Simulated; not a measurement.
# Ionisation energy of 1T-GeF₂ monolayer

1T-GeF₂ monolayer between vacuum on both sides (r²SCAN-D4, 24 × 24 k-points in the plane). The curve is the electrostatic potential energy of an electron, averaged over planes parallel to the surface; zero is the valence edge.

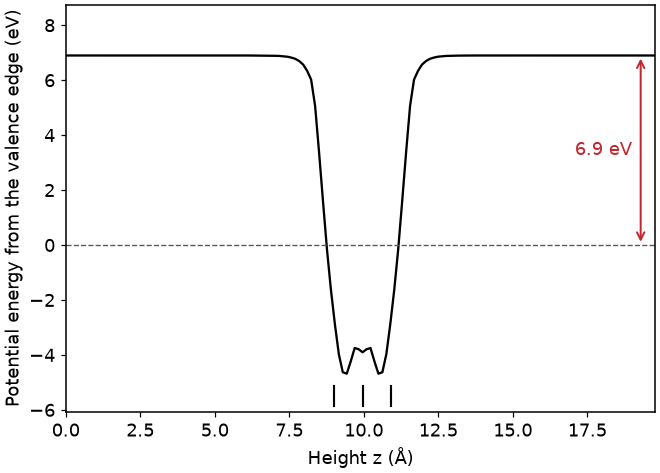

Away from the layers the potential is flat, and its height above the valence edge is the ionisation energy: 6.9 eV on both faces. The ticks at the foot mark the three atomic layers, 1.9 Å from the first to the last. Near the atoms the curve depends on how their cores are smoothed; only its flat parts count here. Whether such a sheet can be made isn't tested here.

Unless a measurement is named, the values are calculated.

The run (SCF, bands and DOS, r2SCAN-D4, GeF2, 3 atoms, k-mesh 24×24×1, cutoff 500 eV) took 25 s on 4 threads of Arm Neoverse V1, shared host.
